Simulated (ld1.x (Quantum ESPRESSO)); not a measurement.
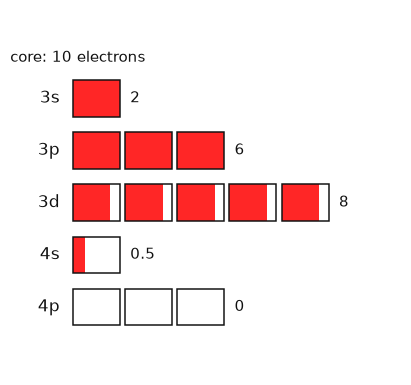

The valence shells of the reference configuration: a box for each of the 2l + 1 orbitals, shaded by the share of the shell that is filled, with the electron count at the right.

## Run report: Ni, pseudopotential generation (part 1 of 2)

- system: nickel (Ni, Z = 28), core [Ne], reference valence 3s2 3p6 3d8 4s0.5 4p0 (an ion of charge +1.5), valence charge 18.
- method: PAW potential, PBEsol, scalar-relativistic, made with ld1.x (Quantum ESPRESSO) 7.5

**Input**
```
 &input
   title='Ni', zed=28., rel=1, dft='PBESOL', iswitch=3,
   config='[Ar] 3d8 4s0.5 4p0',
   nld=3, rlderiv=1.55, eminld=-11.0, emaxld=5.0, deld=0.04
 /
 &inputp
   pseudotype=3, lpaw=.true., tm=.true., lloc=-2, rcloc=1.05,
   nlcc=.true., new_core_ps=.true., rcore=0.60,
   which_augfun='GAUSS', rmatch_augfun=0.65,
   file_pseudopw='Ni.UPF', file_wfcaegen='ae.wfc', file_wfcncgen='nc.wfc', file_beta='beta', file_chi='chi', file_wfcusgen='us.wfc'
 /
6
3S  1  0   2.00   0.00  1.25  1.35  0.0
4S  2  0   0.50   0.00  1.25  1.35  0.0
3P  2  1   6.00   0.00  1.10  1.40  0.0
4P  3  1   0.00   0.00  1.10  1.40  0.0
3D  3  2   8.00   0.00  0.75  0.95  0.0
3D  3  2   0.00  -0.70  0.75  0.95  0.0
 &test
   configts(1)='3s2 3p6 3d8 4s0.5 4p0'
 /
```

**Input of the test run**
```
 &input
   title='Ni', zed=28., rel=1, dft='PBESOL', iswitch=2,
   config='[Ar] 3d8 4s0.5 4p0'
 /
 &test
   file_pseudo='Ni.UPF', nconf=8,
   configts(1)='3s2 3p6 3d8 4s0.5 4p0',
   configts(2)='3s2 3p6 3d8 4s2 4p0',
   configts(3)='3s2 3p6 3d8 4s1 4p0',
   configts(4)='3s2 3p6 3d8 4s0 4p0',
   configts(5)='3s2 3p6 3d8 4s1 4p1',
   configts(6)='3s2 3p6 3d8.5 4s1.5 4p0',
   configts(7)='3s2 3p6 3d8 4s0 4p1',
   configts(8)='3s2 3p6 3d8 4s1.5 4p0'
 /
```

Hardware: 1 CPU thread, shared host.

Command:
```bash
ld1.x < Ni.in > Ni.out
```

**Output**
```
     Program LD1 v.7.5
     --------------------------- All-electron run ----------------------------

     Ni
     scalar relativistic calculation

     atomic number is 28.00
     dft =PBESOL   lsd =0 sic =0 latt =0  beta=0.20 tr2=1.0E-14
     Exchange-correlation= PBESOL
                           (   1   4  10   8   0   0   0)
     mesh =1195 r(mesh) =  98.77016 a.u. xmin = -7.00 dx = 0.01250
     1 Ry =  13.60569312 eV, c = 137.03599908

     n l     nl                  e(Ry)          e(Ha)          e(eV)
     1 0     1S 1( 2.00)      -604.0603      -302.0301     -8218.6587
     2 0     2S 1( 2.00)       -73.1190       -36.5595      -994.8341
     2 1     2P 1( 6.00)       -63.0744       -31.5372      -858.1709
     3 0     3S 1( 2.00)        -9.1870        -4.5935      -124.9959
     3 1     3P 1( 6.00)        -6.2837        -3.1418       -85.4936
     3 2     3D 1( 8.00)        -1.6906        -0.8453       -23.0011
     4 0     4S 1( 0.50)        -1.2669        -0.6334       -17.2366
     4 1     4P 1( 0.00)        -0.8147        -0.4074       -11.0850

     final scf error:  6.4E-15 reached in  31 iterations

     Etot =   -3037.228731 Ry,   -1518.614366 Ha,  -41323.602062 eV

     Ekin =    3079.128888 Ry,    1539.564444 Ha,   41893.682731 eV
     Encl =   -7265.561952 Ry,   -3632.780976 Ha,  -98853.006289 eV
     Eh   =    1272.405715 Ry,     636.202857 Ha,   17311.961686 eV
     Exc  =    -123.201382 Ry,     -61.600691 Ha,   -1676.240190 eV

     normalization and overlap integrals

     s(1S/1S) =  1.000000  <r> =   0.0541  <r2> =    0.0039  r(max) =   0.0353
     s(2S/2S) =  1.000000  <r> =   0.2451  <r2> =    0.0709  r(max) =   0.2055
     s(2P/2P) =  1.000000  <r> =   0.2154  <r2> =    0.0570  r(max) =   0.1641
     s(3S/3S) =  1.000000  <r> =   0.7413  <r2> =    0.6350  r(max) =   0.6410
     s(3P/3P) =  1.000000  <r> =   0.7796  <r2> =    0.7178  r(max) =   0.6491
     s(3D/3D) =  1.000000  <r> =   0.9796  <r2> =    1.2651  r(max) =   0.6331
     s(4S/4S) =  1.000000  <r> =   2.4331  <r2> =    6.7641  r(max) =   2.0757
     s(4P/4P) =  1.000000  <r> =   3.0293  <r2> =   10.5546  r(max) =   2.5353

     ------------------------ End of All-electron run ------------------------

     --------------------- Generating PAW atomic setup --------------------

      Generating local potential from pseudized AE potential:
      Matching radius rcloc =   1.0500
      Enforcing V''(0)=0 (lloc=-2)

      Local pseudo, rcloc= 1.044 Estimated cut-off energy=    29.07 Ry

      Computing core charge for nlcc:

       r > 0.60 : true rho core
      Core charge pseudized with two Bessel functions
      Integrated core pseudo-charge :   1.52
      Wfc-us  3S rcutus= 1.340  Estimated cut-off energy=    30.74 Ry
      Wfc-us  4S rcutus= 1.340  Estimated cut-off energy=    63.57 Ry
      Wfc-us  3P rcutus= 1.409  Estimated cut-off energy=    43.03 Ry
      Wfc-us  4P rcutus= 1.409  Estimated cut-off energy=    81.75 Ry
      Wfc-us  3D rcutus= 0.944  Estimated cut-off energy=   127.47 Ry
      Wfc-us  3D rcutus= 0.944  Estimated cut-off energy=   131.48 Ry

     Required augmentation: GAUSS   radius:    0.650000
     Message from routine us2paw:
     GAUSS augmentation functions are ususally harder than BESSEL; use BESSEL instead unless you have discontinuity in local potential

     Estimated PAW energy = -424.771526 Ryd

     The PAW screened D coefficients
     0.55859     2.69692     0.00000     0.00000     0.00000     0.00000
     2.69692     1.10468     0.00000     0.00000     0.00000     0.00000
     0.00000     0.00000    -4.29653    -0.09906     0.00000     0.00000
     0.00000     0.00000    -0.09906    -0.87883     0.00000     0.00000
     0.00000     0.00000     0.00000     0.00000    -4.43932    -2.96711
     0.00000     0.00000     0.00000     0.00000    -2.96711    -1.97933

     The PAW descreened D coefficients (US)
     0.91705    -2.89155     0.00000     0.00000     0.00000     0.00000
    -2.89155    -3.33781     0.00000     0.00000     0.00000     0.00000
     0.00000     0.00000     6.83222    -2.94599     0.00000     0.00000
     0.00000     0.00000    -2.94599    -4.56768     0.00000     0.00000
     0.00000     0.00000     0.00000     0.00000    -0.42702    -0.14752
     0.00000     0.00000     0.00000     0.00000    -0.14752     0.00082

     ------------------- End of pseudopotential generation -------------------

     --------------------------- All-electron run ----------------------------

     Ni
     scalar relativistic calculation

     atomic number is 28.00
     dft = SLA  PW   PSX  PSC   lsd =0 sic =0 latt =0  beta=0.20 tr2=1.0E-14
     Exchange-correlation=  SLA  PW   PSX  PSC
                           (   1   4  10   8   0   0   0)
     mesh =1195 r(mesh) =  98.77016 a.u. xmin = -7.00 dx = 0.01250
     1 Ry =  13.60569312 eV, c = 137.03599908

     n l     nl                  e(Ry)          e(Ha)          e(eV)
     1 0     1S 1( 2.00)      -604.0603      -302.0301     -8218.6587
     2 0     2S 1( 2.00)       -73.1190       -36.5595      -994.8341
     2 1     2P 1( 6.00)       -63.0744       -31.5372      -858.1709
     3 0     3S 1( 2.00)        -9.1870        -4.5935      -124.9959
     3 1     3P 1( 6.00)        -6.2837        -3.1418       -85.4936
     3 2     3D 1( 8.00)        -1.6906        -0.8453       -23.0011
     4 0     4S 1( 0.50)        -1.2669        -0.6334       -17.2366
     4 1     4P 1( 0.00)        -0.8147        -0.4074       -11.0850

     final scf error:  6.4E-15 reached in  31 iterations

     Etot =   -3037.228731 Ry,   -1518.614366 Ha,  -41323.602062 eV

     Ekin =    3079.128888 Ry,    1539.564444 Ha,   41893.682731 eV
     Encl =   -7265.561952 Ry,   -3632.780976 Ha,  -98853.006289 eV
     Eh   =    1272.405715 Ry,     636.202857 Ha,   17311.961686 eV
     Exc  =    -123.201382 Ry,     -61.600691 Ha,   -1676.240190 eV

     normalization and overlap integrals

     s(1S/1S) =  1.000000  <r> =   0.0541  <r2> =    0.0039  r(max) =   0.0353
     s(2S/2S) =  1.000000  <r> =   0.2451  <r2> =    0.0709  r(max) =   0.2055
     s(2P/2P) =  1.000000  <r> =   0.2154  <r2> =    0.0570  r(max) =   0.1641
     s(3S/3S) =  1.000000  <r> =   0.7413  <r2> =    0.6350  r(max) =   0.6410
     s(3P/3P) =  1.000000  <r> =   0.7796  <r2> =    0.7178  r(max) =   0.6491
     s(3D/3D) =  1.000000  <r> =   0.9796  <r2> =    1.2651  r(max) =   0.6331
     s(4S/4S) =  1.000000  <r> =   2.4331  <r2> =    6.7641  r(max) =   2.0757
     s(4P/4P) =  1.000000  <r> =   3.0293  <r2> =   10.5546  r(max) =   2.5353

     ------------------------ End of All-electron run ------------------------

     Computing logarithmic derivative in   1.54738
     Computing logarithmic derivative in   1.54738
     Computing the partial wave expansion
     R is outside the sphere for l=    0 j= 0.00
     R is outside the sphere for l=    0 j= 0.00
     R is outside the sphere for l=    1 j= 0.00
     R is outside the sphere for l=    1 j= 0.00
     R is outside the sphere for l=    2 j= 0.00
     R is outside the sphere for l=    2 j= 0.00

     ---------------------- Testing the pseudopotential ----------------------

     Ni
     scalar relativistic calculation

     atomic number is 28.00   valence charge is 18.00
     dft = SLA  PW   PSX  PSC   lsd =0 sic =0 latt =0  beta=0.20 tr2=1.0E-14
     mesh =1195 r(mesh) =  98.77016 xmin = -7.00 dx = 0.01250

     n l     nl             e AE (Ry)        e PS (Ry)    De AE-PS (Ry)
     1 0     3S   1( 2.00)       -9.18703       -9.18701       -0.00002
     2 1     3P   1( 6.00)       -6.28366       -6.28364       -0.00002
     3 2     3D   1( 8.00)       -1.69055       -1.69055       -0.00000
     2 0     4S   1( 0.50)       -1.26687       -1.26687       -0.00000
     3 1     4P   1( 0.00)       -0.81474       -0.81473       -0.00001

     eps = 3.0E-15  iter =  6

     Etot =   -3037.228731 Ry,   -1518.614366 Ha,  -41323.602062 eV
     Etotps =  -424.771562 Ry,    -212.385781 Ha,   -5779.311523 eV

     Ekin =     379.171395 Ry,     189.585697 Ha,    5158.889638 eV
     Encl =    -959.202182 Ry,    -479.601091 Ha,  -13050.610527 eV
     Ehrt =     278.460660 Ry,     139.230330 Ha,    3788.650288 eV
     Ecxc =    -123.201435 Ry,     -61.600718 Ha,   -1676.240922 eV
     (Ecc =      -3.799691 Ry,      -1.899845 Ha,     -51.697428 eV)

     ---------------------- End of pseudopotential test ----------------------
```

**Output of the test run (extracts)**
```
     ---------------------- Testing the pseudopotential ----------------------

     Ni
     scalar relativistic calculation

     atomic number is 28.00   valence charge is 18.00
     dft =SLA  PW   PSX  PSC   lsd =0 sic =0 latt =0  beta=0.20 tr2=1.0E-14
     mesh =1195 r(mesh) =  98.77016 xmin = -7.00 dx = 0.01250

     n l     nl             e AE (Ry)        e PS (Ry)    De AE-PS (Ry)
     1 0     3S   1( 2.00)       -9.18703       -9.18701       -0.00002
     2 1     3P   1( 6.00)       -6.28366       -6.28364       -0.00002
     3 2     3D   1( 8.00)       -1.69055       -1.69055       -0.00000
     2 0     4S   1( 0.50)       -1.26687       -1.26687       -0.00000
     3 1     4P   1( 0.00)       -0.81474       -0.81473       -0.00001

     eps = 8.0E-16  iter =  6

     Etot =   -3037.228731 Ry,   -1518.614366 Ha,  -41323.602062 eV
     Etotps =  -424.771562 Ry,    -212.385781 Ha,   -5779.311525 eV

     Ekin =     379.171395 Ry,     189.585697 Ha,    5158.889638 eV
     Encl =    -959.202182 Ry,    -479.601091 Ha,  -13050.610530 eV
     Ehrt =     278.460660 Ry,     139.230330 Ha,    3788.650290 eV
     Ecxc =    -123.201435 Ry,     -61.600718 Ha,   -1676.240922 eV
     (Ecc =      -3.799691 Ry,      -1.899845 Ha,     -51.697428 eV)

     ---------------------- End of pseudopotential test ----------------------

     ---------------------- Testing the pseudopotential ----------------------

     Ni
     scalar relativistic calculation

     atomic number is 28.00   valence charge is 18.00
     dft =SLA  PW   PSX  PSC   lsd =0 sic =0 latt =0  beta=0.20 tr2=1.0E-14
     mesh =1195 r(mesh) =  98.77016 xmin = -7.00 dx = 0.01250

     n l     nl             e AE (Ry)        e PS (Ry)    De AE-PS (Ry)
     1 0     3S   1( 2.00)       -8.14198       -8.13999       -0.00199
     2 1     3P   1( 6.00)       -5.23711       -5.23138       -0.00573  !
     3 2     3D   1( 8.00)       -0.65417       -0.65194       -0.00223
     2 0     4S   1( 2.00)       -0.41616       -0.41669        0.00054
     3 1     4P   1( 0.00)       -0.08762       -0.08799        0.00036

     eps = 9.0E-15  iter = 17

     Etot =   -3038.473244 Ry,   -1519.236622 Ha,  -41340.534517 eV
     Etotps =  -426.016848 Ry,    -213.008424 Ha,   -5796.254505 eV
     dEtot_ae =      -1.244512 Ry
     dEtot_ps =      -1.245286 Ry,   Delta E=       0.000774 Ry

     Ekin =     380.513600 Ry,     190.256800 Ha,    5177.151269 eV
     Encl =    -979.132446 Ry,    -489.566223 Ha,  -13321.775590 eV
     Ehrt =     296.418851 Ry,     148.209426 Ha,    4032.983927 eV
     Ecxc =    -123.816853 Ry,     -61.908427 Ha,   -1684.614112 eV
     (Ecc =      -3.799691 Ry,      -1.899845 Ha,     -51.697428 eV)

     ---------------------- End of pseudopotential test ----------------------

     ---------------------- Testing the pseudopotential ----------------------

     Ni
     scalar relativistic calculation

     atomic number is 28.00   valence charge is 18.00
     dft =SLA  PW   PSX  PSC   lsd =0 sic =0 latt =0  beta=0.20 tr2=1.0E-14
     mesh =1195 r(mesh) =  98.77016 xmin = -7.00 dx = 0.01250

     n l     nl             e AE (Ry)        e PS (Ry)    De AE-PS (Ry)
     1 0     3S   1( 2.00)       -8.81180       -8.81122       -0.00058
     2 1     3P   1( 6.00)       -5.90798       -5.90604       -0.00193
     3 2     3D   1( 8.00)       -1.31961       -1.31897       -0.00065
     2 0     4S   1( 1.00)       -0.96845       -0.96882        0.00037
     3 1     4P   1( 0.00)       -0.55314       -0.55358        0.00044

     eps = 3.2E-15  iter = 12

     Etot =   -3037.787020 Ry,   -1518.893510 Ha,  -41331.197968 eV
     Etotps =  -425.330021 Ry,    -212.665010 Ha,   -5786.909737 eV
     dEtot_ae =      -0.558289 Ry
     dEtot_ps =      -0.558458 Ry,   Delta E=       0.000170 Ry

     Ekin =     379.763336 Ry,     189.881668 Ha,    5166.943405 eV
     Encl =    -966.422020 Ry,    -483.211010 Ha,  -13148.841431 eV
     Ehrt =     284.740781 Ry,     142.370390 Ha,    3874.095682 eV
     Ecxc =    -123.412117 Ry,     -61.706059 Ha,   -1679.107393 eV
     (Ecc =      -3.799691 Ry,      -1.899845 Ha,     -51.697428 eV)

     ---------------------- End of pseudopotential test ----------------------

     ---------------------- Testing the pseudopotential ----------------------

     Ni
     scalar relativistic calculation

     atomic number is 28.00   valence charge is 18.00
     dft =SLA  PW   PSX  PSC   lsd =0 sic =0 latt =0  beta=0.20 tr2=1.0E-14
     mesh =1195 r(mesh) =  98.77016 xmin = -7.00 dx = 0.01250

     n l     nl             e AE (Ry)        e PS (Ry)    De AE-PS (Ry)
     1 0     3S   1( 2.00)       -9.58546       -9.58574        0.00028
     2 1     3P   1( 6.00)       -6.68239       -6.68387        0.00148
     3 2     3D   1( 8.00)       -2.08291       -2.08324        0.00033
     2 0     4S   1( 0.00)       -1.57641       -1.57587       -0.00054
     3 1     4P   1( 0.00)       -1.08772       -1.08694       -0.00079

     eps = 1.5E-15  iter = 10

     Etot =   -3036.518386 Ry,   -1518.259193 Ha,  -41313.937317 eV
     Etotps =  -424.061263 Ry,    -212.030631 Ha,   -5769.647409 eV
     dEtot_ae =       0.710346 Ry
     dEtot_ps =       0.710299 Ry,   Delta E=       0.000046 Ry

     Ekin =     378.437212 Ry,     189.218606 Ha,    5148.900567 eV
     Encl =    -951.483657 Ry,    -475.741828 Ha,  -12945.594643 eV
     Ehrt =     271.980016 Ry,     135.990008 Ha,    3700.476632 eV
     Ecxc =    -122.994834 Ry,     -61.497417 Ha,   -1673.429965 eV
     (Ecc =      -3.799691 Ry,      -1.899845 Ha,     -51.697428 eV)

     ---------------------- End of pseudopotential test ----------------------
```

(Continued in part 2.) Outcome of the run: generated, but the overlap operator is not positive, so unusable.

Timing: the calculation behind this needed 2.1 s of wall time on one thread (processor not recorded).
